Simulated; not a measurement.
# Bands of 1T-HfS₂ monolayer along high-symmetry lines in an electric field

1T-HfS₂ monolayer, with a = 3.456 Å in the plane. Computed with RPBE (a plane-wave cutoff of 420 eV and 18 × 18 × 1 k-points). The field stands at right angles to the layer. Each panel has its zero at its own valence-band top.

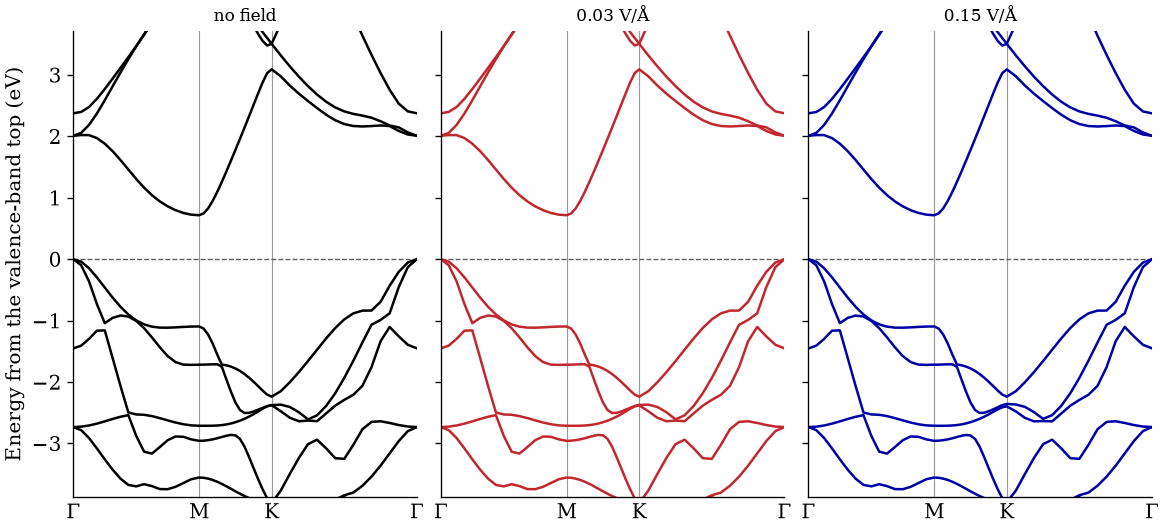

| field | gap on the path (eV) | smallest vertical gap (eV) | valence top | conduction bottom |
| --- | --- | --- | --- | --- |
| no field | 0.72 | 1.81 | Γ | M |
| 0.03 V/Å | 0.72 | 1.81 | Γ | M |
| 0.15 V/Å | 0.72 | 1.81 | Γ | M |

The gap on this path changes by less than 0.01 eV. Spin–orbit coupling is left out.

Measured cost of the runs behind these results (RPBE-D3(BJ), HfS2, 3 atoms, k-mesh 18×18×1, cutoff 420 eV), all on 2 threads of Arm Neoverse N1, shared host:

| run | wall time |
| --- | --- |
| SCF, bands and DOS | 49 s |
| SCF and bands | 44 s |
| SCF and bands (altered settings) | 38 s |
